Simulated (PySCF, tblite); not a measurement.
# COS: changes of charge

Aim: compute the changes of charge of COS (`O=C=S`).

Computed with tblite 0.8.0 and PySCF 2.14.0 and routines of our own; the level stands in each step. Atoms count from 0.

## Step 1: The starting structure

3 atoms, charge 0, multiplicity 1; geometry from: start built from the parent or by distance geometry.

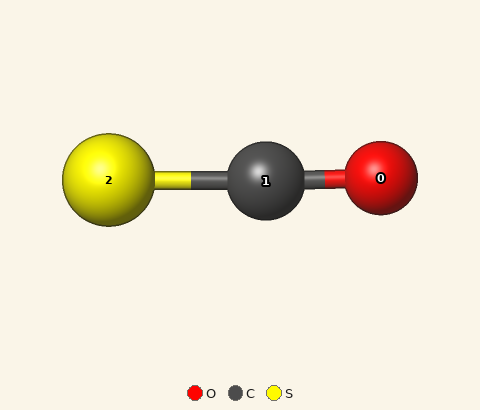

The starting geometry (oxygen red, carbon dark grey, sulfur yellow).

## Step 2: Relaxing the molecule with GFN2-xTB

The job: settings as JSON, then the geometry in Å.

```
{"job": {"kind": "relax", "xc": "GFN2-xTB", "basis": "xTB"}, "charge": 0, "multiplicity": 1}
O     -1.351300     0.115500    -0.005300
C     -0.140000     0.105500    -0.023000
S      1.514200     0.084300     0.003200
```

Launch:

```
$ OMP_NUM_THREADS=1 python redox_run.py task.json out
```

One launch serves the whole session: the jobs run in the order shown.

The program printed:

```text
step      E/eV     max force
  0    -256.75186    5.327
  1    -257.13534    5.085
  2    -256.94087    8.704
  3    -257.22883    0.867
  4    -257.23628    0.351
  5    -257.23690    0.066
  6    -257.23697    0.056
  7    -257.23717    0.003
```

The steps of the relaxation: (the energy doesn't fall at every step)

```
step  energy from step 0 (eV)  largest force (eV/Å)
   0                   0.0000                5.3266
   1                  -0.3835                5.0854
   2                  -0.1890                8.7045
   3                  -0.4770                0.8672
   4                  -0.4844                0.3513
   5                  -0.4850                0.0663
   6                  -0.4851                0.0559
   7                  -0.4853                0.0030
```

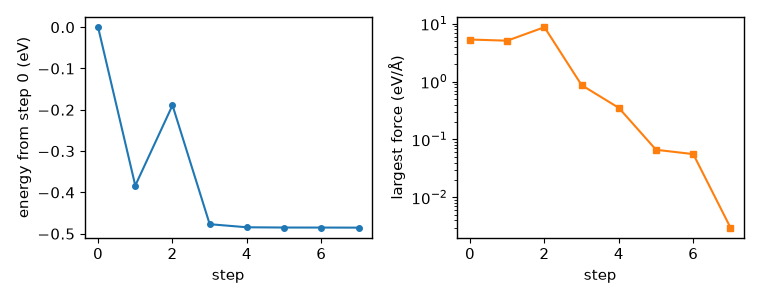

Energy and force, step by step.

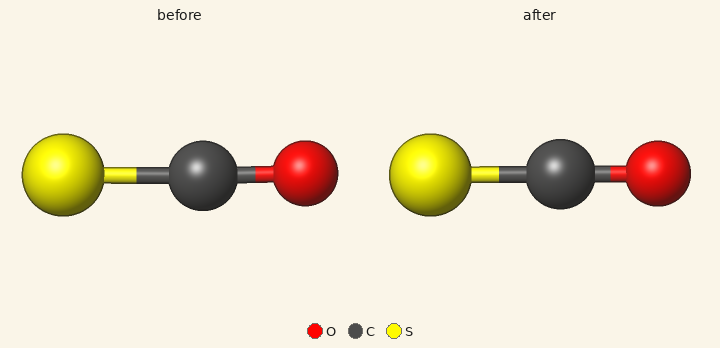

Before and after, at one scale.

Distances of close pairs at the start and the end, largest changes first:

```
 bond  before (Å)  after (Å)  change (Å)
C1–S2       1.655      1.539      -0.116
O0–C1       1.211      1.154      -0.057
```

The end geometry stands in the next job.

## Step 3: Harmonic vibrations with GFN2-xTB

The job: settings as JSON, then the geometry in Å.

```
{"job": {"kind": "ir", "xc": "GFN2-xTB", "basis": "xTB"}, "charge": 0, "multiplicity": 1}
O     -1.274504     0.115830    -0.012991
C     -0.120506     0.103181    -0.008827
S      1.417972     0.086319    -0.003288
```

The program printed:

```text
mode    cm-1     km/mol
  1     430.0     22.77
  2     430.0     22.78
  3     952.3      1.08
  4    2197.6    936.61
ZPE 23.985  H(298)-E 34.255  G(298)-E -35.311 kJ/mol  S 233.33 J/(mol K)
```

The strongest bands and the atoms that carry them (share of the mass-weighted mode):

```
cm⁻¹  km/mol             atoms
 430    22.8  C1 76 %, O0 19 %
 430    22.8  C1 76 %, O0 19 %
 952     1.1  O0 45 %, S2 45 %
2198   936.6  C1 70 %, O0 28 %
```

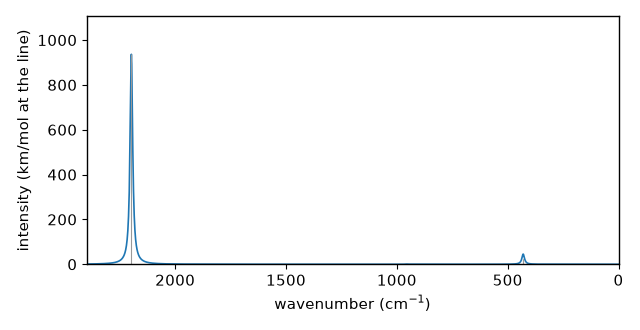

The infrared spectrum from these modes, unscaled. Lines are broadened to a width of 14 cm⁻¹ (Lorentzian).

## Step 4: Optimising the geometry at PBE0-D3(BJ)/ma-def2-SVP

The job: settings as JSON, then the geometry in Å.

```
{"job": {"xc": "PBE0", "basis": "ma-def2-SVP", "d3": "d3bj", "grid": 1, "kind": "geom"}, "charge": 0, "multiplicity": 1}
O     -1.274504     0.115830    -0.012991
C     -0.120506     0.103181    -0.008827
S      1.417972     0.086319    -0.003288
```

The program printed:

```text
step   0  E = -511.07341583  max force = 0.028318
step   1  E = -511.07412519  max force = 0.003357
step   2  E = -511.07413023  max force = 0.000142
optimisation converged
```

It took 1.4 s on 1 thread of Intel Xeon 6975P-C, shared host.

Along the way:

```
step  energy from step 0 (eV)  largest force component (eV/Å)
   0                   0.0000                          1.4562
   1                  -0.0193                          0.1726
   2                  -0.0194                          0.0073
```

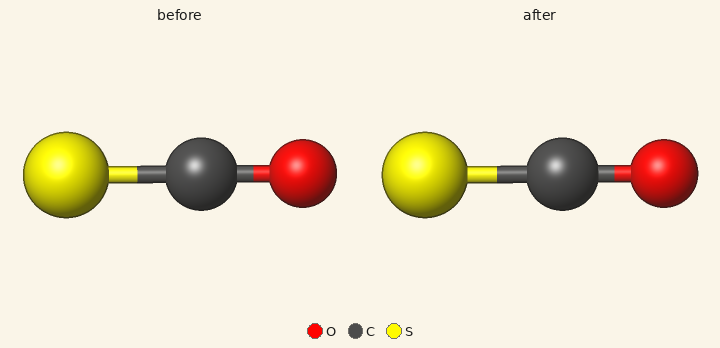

The geometry before (left) and after (right).

Distances of close pairs at the start and the end, largest changes first:

```
 bond  before (Å)  after (Å)  change (Å)
C1–S2       1.539      1.565      +0.027
O0–C1       1.154      1.156      +0.002
```

The final coordinates are the input of the step that follows.

```
                         at the end point         value
  point group (found at 0.08 Å tolerance)         Cinfv
rotational constants (GHz, main isotopes)  6.082, 6.082
                        dipole moment (D)          0.71
```

## Step 5: Harmonic vibrations (COS): PBE0-D3(BJ)/ma-def2-SVP

The job: settings as JSON, then the geometry in Å.

```
{"job": {"xc": "PBE0", "basis": "ma-def2-SVP", "d3": "d3bj", "grid": 2, "kind": "hessian"}, "charge": 0, "multiplicity": 1}
O     -1.285549     0.115590    -0.012459
C     -0.129637     0.103031    -0.008325
S      1.435466     0.086006    -0.002721
```

The program printed:

```text
coarse grid: 3800 points
cycle   1  E = -510.9473751404  dE =  5.078e-01  |g| = 5.854e-01  |ddm| = 2.605e+00
cycle   2  E = -510.6512292709  dE =  2.961e-01  |g| = 1.384e+00  |ddm| = 1.288e+00
cycle   3  E = -511.0079092021  dE = -3.567e-01  |g| = 1.681e-01  |ddm| = 9.404e-01
cycle   4  E = -511.0153839500  dE = -7.475e-03  |g| = 6.187e-02  |ddm| = 2.459e-01
cycle   5  E = -511.0164676462  dE = -1.084e-03  |g| = 7.423e-03  |ddm| = 6.675e-02
cycle   6  E = -511.0164816034  dE = -1.396e-05  |g| = 1.432e-03  |ddm| = 9.496e-03
cycle   7  E = -511.0164821252  dE = -5.217e-07  |g| = 8.241e-05  |ddm| = 1.545e-03
final grid: 34168 points
cycle   8  E = -511.0741171540  dE =  4.066e-06  |g| = 9.627e-03  |ddm| = 3.009e-02
cycle   9  E = -511.0740723383  dE =  4.482e-05  |g| = 1.813e-02  |ddm| = 1.883e-02
cycle  10  E = -511.0741344042  dE = -6.207e-05  |g| = 1.713e-03  |ddm| = 1.229e-02
cycle  11  E = -511.0741350880  dE = -6.838e-07  |g| = 6.504e-04  |ddm| = 2.344e-03
cycle  12  E = -511.0741352116  dE = -1.236e-07  |g| = 2.462e-05  |ddm| = 6.824e-04
cycle  13  E = -511.0741352118  dE = -1.211e-10  |g| = 4.156e-06  |ddm| = 2.377e-05
cycle  14  E = -511.0741352118  dE = -5.457e-12  |g| = 2.941e-07  |ddm| = 5.346e-06
converged SCF energy = -511.0741352118

mode    cm-1
  1     521.3
  2     521.3
  3     906.2
  4    2184.5
ZPE 24.723  H(298)-E 34.635  G(298)-E -34.386 kJ/mol  S 231.50 J/(mol K)
```

It took 7.4 s on 1 thread of Intel Xeon 6975P-C, shared host; peak memory 0.66 GiB.

Zero-point energy 24.72 kJ/mol (xTB gave 23.98).

## Step 6: Single point (COS): wB97X-D3(BJ)/ma-def2-TZVP

Geometry: PBE0-D3(BJ)/ma-def2-SVP.

The job: settings as JSON, then the geometry in Å.

```
{"job": {"kind": "sp", "xc": "wB97X", "basis": "ma-def2-TZVP", "d3": "d3bj", "grid": 2}, "charge": 0, "multiplicity": 1}
O     -1.285549     0.115590    -0.012459
C     -0.129637     0.103031    -0.008325
S      1.435466     0.086006    -0.002721
```

The program printed:

```text
coarse grid: 3800 points
cycle   1  E = -511.5146626972  dE =  5.216e-01  |g| = 7.160e-01  |ddm| = 1.575e+00
cycle   2  E = -511.4264761881  dE =  8.819e-02  |g| = 1.073e+00  |ddm| = 8.011e-01
cycle   3  E = -511.6216173773  dE = -1.951e-01  |g| = 8.653e-02  |ddm| = 4.426e-01
cycle   4  E = -511.6230805336  dE = -1.463e-03  |g| = 4.647e-02  |ddm| = 8.070e-02
cycle   5  E = -511.6235285993  dE = -4.481e-04  |g| = 5.237e-03  |ddm| = 2.940e-02
cycle   6  E = -511.6235356573  dE = -7.058e-06  |g| = 8.044e-04  |ddm| = 5.283e-03
final grid: 34168 points
cycle   7  E = -511.6277464434  dE = -1.350e-05  |g| = 4.688e-03  |ddm| = 2.150e-02
cycle   8  E = -511.6277436278  dE =  2.816e-06  |g| = 6.261e-03  |ddm| = 3.948e-03
cycle   9  E = -511.6277498100  dE = -6.182e-06  |g| = 4.598e-04  |ddm| = 2.585e-03
cycle  10  E = -511.6277498468  dE = -3.686e-08  |g| = 1.686e-04  |ddm| = 4.442e-04
cycle  11  E = -511.6277498528  dE = -5.958e-09  |g| = 5.577e-05  |ddm| = 1.346e-04
converged SCF energy = -511.6277498528
```

It took 1 s on 1 thread of Intel Xeon 6975P-C, shared host.

## Step 7: Single point (COS+ (doublet)): wB97X-D3(BJ)/ma-def2-TZVP

Geometry: PBE0-D3(BJ)/ma-def2-SVP, that of another charge or spin state.

The job: settings as JSON, then the geometry in Å.

```
{"job": {"kind": "sp", "xc": "wB97X", "basis": "ma-def2-TZVP", "d3": "d3bj", "grid": 2}, "charge": 1, "multiplicity": 2}
O     -1.285549     0.115590    -0.012459
C     -0.129637     0.103031    -0.008325
S      1.435466     0.086006    -0.002721
```

The program printed:

```text
final grid: 34168 points
cycle   1  E = -511.2068838590  dE = -3.158e-02  |g| = 1.076e-01  |ddm| = 3.485e-01
cycle   2  E = -511.2094265377  dE = -2.543e-03  |g| = 7.258e-02  |ddm| = 1.710e-01
cycle   3  E = -511.2108180681  dE = -1.392e-03  |g| = 3.672e-02  |ddm| = 5.541e-02
cycle   4  E = -511.2112983705  dE = -4.803e-04  |g| = 7.984e-03  |ddm| = 1.653e-02
cycle   5  E = -511.2113705503  dE = -7.218e-05  |g| = 3.946e-03  |ddm| = 9.323e-03
cycle   6  E = -511.2113921178  dE = -2.157e-05  |g| = 1.466e-03  |ddm| = 5.393e-03
cycle   7  E = -511.2113962543  dE = -4.137e-06  |g| = 6.096e-04  |ddm| = 2.385e-03
cycle   8  E = -511.2113976713  dE = -1.417e-06  |g| = 2.776e-04  |ddm| = 1.515e-03
cycle   9  E = -511.2113980446  dE = -3.733e-07  |g| = 8.026e-05  |ddm| = 9.973e-04
cycle  10  E = -511.2113980716  dE = -2.705e-08  |g| = 3.075e-05  |ddm| = 2.571e-04
cycle  11  E = -511.2113980755  dE = -3.907e-09  |g| = 9.414e-06  |ddm| = 1.058e-04
converged SCF energy = -511.2113980755
```

Run time: 2.1 s. Hardware: 1 thread of Intel Xeon 6975P-C, shared host.

## Step 8: Relaxing the molecule with GFN2-xTB

This step treats COS+ (doublet), labelled `O=C=[S+]` (the label fixes atoms and charge, not where charge and spin sit).

The job: settings as JSON, then the geometry in Å.

```
{"job": {"kind": "relax", "xc": "GFN2-xTB", "basis": "xTB"}, "charge": 1, "multiplicity": 2}
O     -1.269300     0.109500    -0.017700
C     -0.140400     0.111700    -0.031300
S      1.452900     0.078400     0.000500
```

The program printed:

```text
step      E/eV     max force
  0    -241.52255    0.325
  1    -241.52405    0.357
  2    -241.52422    0.387
  3    -241.52507    0.106
  4    -241.52541    0.086
  5    -241.52585    0.097
  6    -241.52592    0.038
  7    -241.52593    0.003
```

Along the way:

```
step  energy from step 0 (eV)  largest force (eV/Å)
   0                   0.0000                0.3253
   1                  -0.0015                0.3567
   2                  -0.0017                0.3871
   3                  -0.0025                0.1065
   4                  -0.0029                0.0861
   5                  -0.0033                0.0971
   6                  -0.0034                0.0381
   7                  -0.0034                0.0030
```

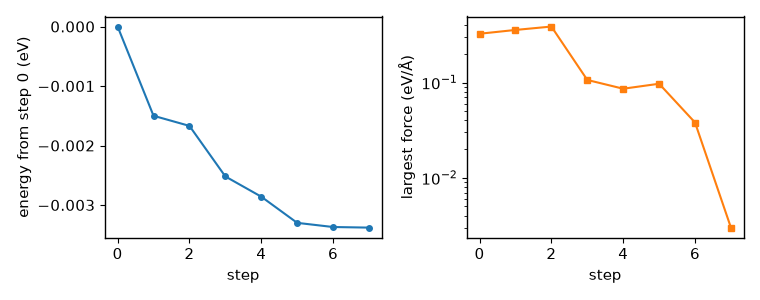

Energy and largest force along the relaxation.

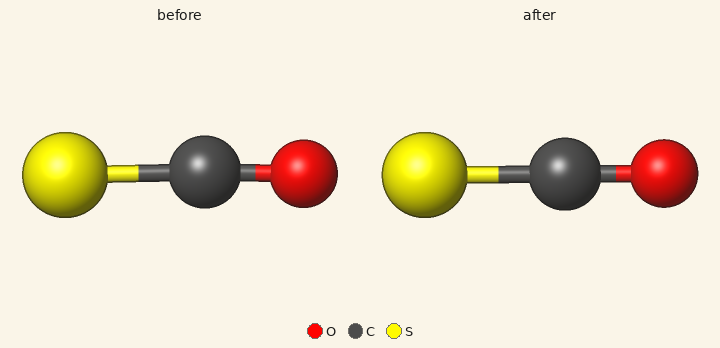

The geometry before (left) and after (right).

Close pairs (by a distance rule), those that changed most:

```
 bond  before (Å)  after (Å)  change (Å)
C1–S2       1.594      1.601      +0.007
O0–C1       1.129      1.131      +0.002
```

The end geometry stands in the next job.

## Step 9: Vibrational analysis with GFN2-xTB

The job: settings as JSON, then the geometry in Å.

```
{"job": {"kind": "ir", "xc": "GFN2-xTB", "basis": "xTB"}, "charge": 1, "multiplicity": 2}
O     -1.273408     0.115382    -0.025980
C     -0.142298     0.101710    -0.017351
S      1.458948     0.082459    -0.005280
```

The program printed:

```text
mode    cm-1     km/mol
  1     404.0      6.79
  2     404.0      6.80
  3     811.6      0.00
  4    2161.5    686.97
ZPE 22.616  H(298)-E 33.094  G(298)-E -38.608 kJ/mol  S 240.49 J/(mol K)
```

The strongest bands and the atoms that carry them (share of the mass-weighted mode):

```
cm⁻¹  km/mol             atoms
 404     6.8  C1 76 %, O0 19 %
 404     6.8  C1 76 %, O0 19 %
2162   687.0  C1 63 %, O0 36 %
```

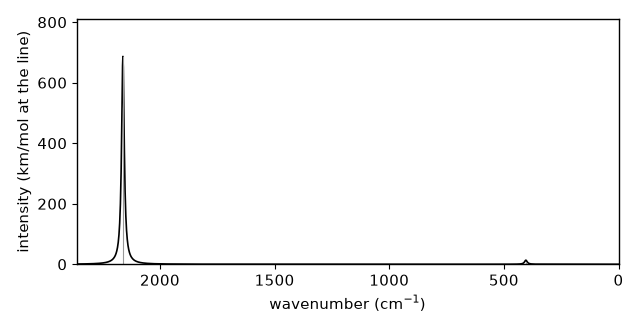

The infrared spectrum from these modes, unscaled. Lines are broadened to a width of 14 cm⁻¹ (Lorentzian).

## Step 10: Optimising the geometry at PBE0-D3(BJ)/ma-def2-SVP

This step treats COS+ (doublet), labelled `O=C=[S+]` (the label fixes atoms and charge, not where charge and spin sit).

The job: settings as JSON, then the geometry in Å.

```
{"job": {"xc": "PBE0", "basis": "ma-def2-SVP", "d3": "d3bj", "grid": 1, "kind": "geom"}, "charge": 1, "multiplicity": 2}
O     -1.273408     0.115382    -0.025980
C     -0.142298     0.101710    -0.017351
S      1.458948     0.082459    -0.005280
```

The program printed:

```text
step   0  E = -510.65791468  max force = 0.020381
step   1  E = -510.65848714  max force = 0.003004
step   2  E = -510.65849419  max force = 0.000170
optimisation converged
```

Wall time 2.2 s (1 thread of Intel Xeon 6975P-C, shared host).

Relaxation path:

```
step  energy from step 0 (eV)  largest force component (eV/Å)
   0                   0.0000                          1.0480
   1                  -0.0156                          0.1545
   2                  -0.0158                          0.0087
```

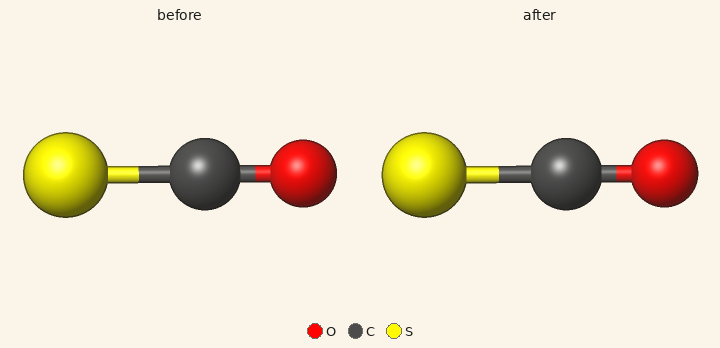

The geometry before (left) and after (right).

Close pairs (by a distance rule), those that changed most:

```
 bond  before (Å)  after (Å)  change (Å)
C1–S2       1.601      1.632      +0.031
O0–C1       1.131      1.130      -0.001
```

The end geometry stands in the next job.

```
                         at the end point         value
  point group (found at 0.08 Å tolerance)         Cinfv
rotational constants (GHz, main isotopes)  5.863, 5.863
                                     ⟨S²⟩         0.760
```

## Step 11: Harmonic vibrations (COS+ (doublet), O=C=[S+]): PBE0-D3(BJ)/ma-def2-SVP

The job: settings as JSON, then the geometry in Å.

```
{"job": {"xc": "PBE0", "basis": "ma-def2-SVP", "d3": "d3bj", "grid": 2, "kind": "hessian"}, "charge": 1, "multiplicity": 2}
O     -1.283916     0.114734    -0.025304
C     -0.153994     0.101104    -0.016847
S      1.477937     0.081427    -0.004633
```

The program printed:

```text
coarse grid: 3800 points
cycle   1  E = -510.4841470314  dE =  9.346e-01  |g| = 4.735e-01  |ddm| = 1.833e+00
cycle   2  E = -509.9518760389  dE =  5.323e-01  |g| = 1.260e+00  |ddm| = 1.223e+00
cycle   3  E = -510.5949813812  dE = -6.431e-01  |g| = 9.401e-02  |ddm| = 8.515e-01
cycle   4  E = -510.5981891540  dE = -3.208e-03  |g| = 5.290e-02  |ddm| = 1.681e-01
cycle   5  E = -510.5998663728  dE = -1.677e-03  |g| = 1.364e-02  |ddm| = 8.312e-02
cycle   6  E = -510.6000103950  dE = -1.440e-04  |g| = 3.558e-03  |ddm| = 2.116e-02
cycle   7  E = -510.6000359082  dE = -2.551e-05  |g| = 1.247e-03  |ddm| = 9.089e-03
cycle   8  E = -510.6000410070  dE = -5.099e-06  |g| = 5.533e-04  |ddm| = 4.188e-03
final grid: 34168 points
cycle   9  E = -510.6584750311  dE =  5.531e-06  |g| = 7.504e-03  |ddm| = 2.014e-02
cycle  10  E = -510.6583929650  dE =  8.207e-05  |g| = 1.662e-02  |ddm| = 1.522e-02
cycle  11  E = -510.6584957818  dE = -1.028e-04  |g| = 1.440e-03  |ddm| = 1.059e-02
cycle  12  E = -510.6584970247  dE = -1.243e-06  |g| = 3.349e-04  |ddm| = 1.993e-03
cycle  13  E = -510.6584971289  dE = -1.042e-07  |g| = 1.476e-04  |ddm| = 4.702e-04
cycle  14  E = -510.6584971966  dE = -6.773e-08  |g| = 2.897e-05  |ddm| = 6.092e-04
cycle  15  E = -510.6584971986  dE = -1.959e-09  |g| = 8.949e-06  |ddm| = 1.032e-04
cycle  16  E = -510.6584971987  dE = -9.140e-11  |g| = 1.449e-06  |ddm| = 2.141e-05
converged SCF energy = -510.6584971987

mode    cm-1
  1     403.7
  2     454.7
  3     746.9
  4    2204.5
ZPE 22.788  H(298)-E 33.200  G(298)-E -38.425 kJ/mol  S 240.23 J/(mol K)
```

Run time: 14 s. Hardware: 1 thread of Intel Xeon 6975P-C, shared host; peak memory 0.7 GiB.

Zero-point energy 22.79 kJ/mol (xTB gave 22.62).

## Step 12: Single point (COS): wB97X-D3(BJ)/ma-def2-TZVP

Geometry: PBE0-D3(BJ)/ma-def2-SVP, that of another charge or spin state.

The job: settings as JSON, then the geometry in Å.

```
{"job": {"kind": "sp", "xc": "wB97X", "basis": "ma-def2-TZVP", "d3": "d3bj", "grid": 2}, "charge": 0, "multiplicity": 1}
O     -1.283916     0.114734    -0.025304
C     -0.153994     0.101104    -0.016847
S      1.477937     0.081427    -0.004633
```

The program printed:

```text
coarse grid: 3800 points
cycle   1  E = -511.5057131566  dE =  4.851e-01  |g| = 7.191e-01  |ddm| = 1.571e+00
cycle   2  E = -511.4307113555  dE =  7.500e-02  |g| = 1.041e+00  |ddm| = 8.142e-01
cycle   3  E = -511.6168959518  dE = -1.862e-01  |g| = 7.631e-02  |ddm| = 4.325e-01
cycle   4  E = -511.6179535334  dE = -1.058e-03  |g| = 4.794e-02  |ddm| = 7.670e-02
cycle   5  E = -511.6184272552  dE = -4.737e-04  |g| = 4.937e-03  |ddm| = 2.963e-02
cycle   6  E = -511.6184336332  dE = -6.378e-06  |g| = 8.296e-04  |ddm| = 5.202e-03
final grid: 34168 points
cycle   7  E = -511.6232114480  dE = -1.403e-05  |g| = 4.902e-03  |ddm| = 1.967e-02
cycle   8  E = -511.6232085388  dE =  2.909e-06  |g| = 6.508e-03  |ddm| = 4.071e-03
cycle   9  E = -511.6232151664  dE = -6.628e-06  |g| = 4.114e-04  |ddm| = 2.646e-03
cycle  10  E = -511.6232151963  dE = -2.994e-08  |g| = 1.746e-04  |ddm| = 4.315e-04
cycle  11  E = -511.6232152025  dE = -6.182e-09  |g| = 5.886e-05  |ddm| = 1.419e-04
converged SCF energy = -511.6232152025
```

It took 1.1 s on 1 thread of Intel Xeon 6975P-C, shared host.

## Step 13: Single point (COS+ (doublet), O=C=[S+]): wB97X-D3(BJ)/ma-def2-TZVP

Geometry: PBE0-D3(BJ)/ma-def2-SVP.

The job: settings as JSON, then the geometry in Å.

```
{"job": {"kind": "sp", "xc": "wB97X", "basis": "ma-def2-TZVP", "d3": "d3bj", "grid": 2}, "charge": 1, "multiplicity": 2}
O     -1.283916     0.114734    -0.025304
C     -0.153994     0.101104    -0.016847
S      1.477937     0.081427    -0.004633
```

The program printed:

```text
final grid: 34168 points
cycle   1  E = -511.2087453052  dE = -3.156e-02  |g| = 1.301e-01  |ddm| = 3.680e-01
cycle   2  E = -511.2091101117  dE = -3.648e-04  |g| = 1.346e-01  |ddm| = 1.992e-01
cycle   3  E = -511.2149781888  dE = -5.868e-03  |g| = 3.649e-02  |ddm| = 7.576e-02
cycle   4  E = -511.2154185695  dE = -4.404e-04  |g| = 7.777e-03  |ddm| = 1.724e-02
cycle   5  E = -511.2154739142  dE = -5.534e-05  |g| = 3.341e-03  |ddm| = 8.512e-03
cycle   6  E = -511.2154903404  dE = -1.643e-05  |g| = 1.080e-03  |ddm| = 5.122e-03
cycle   7  E = -511.2154923046  dE = -1.964e-06  |g| = 3.500e-04  |ddm| = 1.901e-03
cycle   8  E = -511.2154926560  dE = -3.514e-07  |g| = 1.356e-04  |ddm| = 7.954e-04
cycle   9  E = -511.2154927306  dE = -7.460e-08  |g| = 4.811e-05  |ddm| = 3.923e-04
cycle  10  E = -511.2154927395  dE = -8.838e-09  |g| = 2.024e-05  |ddm| = 1.324e-04
converged SCF energy = -511.2154927395
```

It took 2.2 s on 1 thread of Intel Xeon 6975P-C, shared host.

## Step 14: Single point (COS): wB97X-D3(BJ)/ma-def2-TZVP in dichloromethane

Geometry: PBE0-D3(BJ)/ma-def2-SVP.

The job: settings as JSON, then the geometry in Å.

```
{"job": {"kind": "sp", "xc": "wB97X", "basis": "ma-def2-TZVP", "d3": "d3bj", "grid": 2, "solvent": "dichloromethane"}, "charge": 0, "multiplicity": 1}
O     -1.285549     0.115590    -0.012459
C     -0.129637     0.103031    -0.008325
S      1.435466     0.086006    -0.002721
```

The program printed:

```text
final grid: 34168 points
cycle   1  E = -511.6290062950  dE = -5.048e-05  |g| = 1.198e-02  |ddm| = 4.762e-02
cycle   2  E = -511.6289910561  dE =  1.524e-05  |g| = 1.579e-02  |ddm| = 1.324e-02
cycle   3  E = -511.6290321588  dE = -4.110e-05  |g| = 9.060e-04  |ddm| = 6.640e-03
cycle   4  E = -511.6290323798  dE = -2.210e-07  |g| = 4.467e-04  |ddm| = 1.673e-03
cycle   5  E = -511.6290324412  dE = -6.143e-08  |g| = 1.255e-04  |ddm| = 7.803e-04
cycle   6  E = -511.6290324452  dE = -4.007e-09  |g| = 1.524e-05  |ddm| = 1.380e-04
converged SCF energy = -511.6290324452
```

It took 0.9 s on 1 thread of Intel Xeon 6975P-C, shared host.

(Part 1 of 3 ends here.)
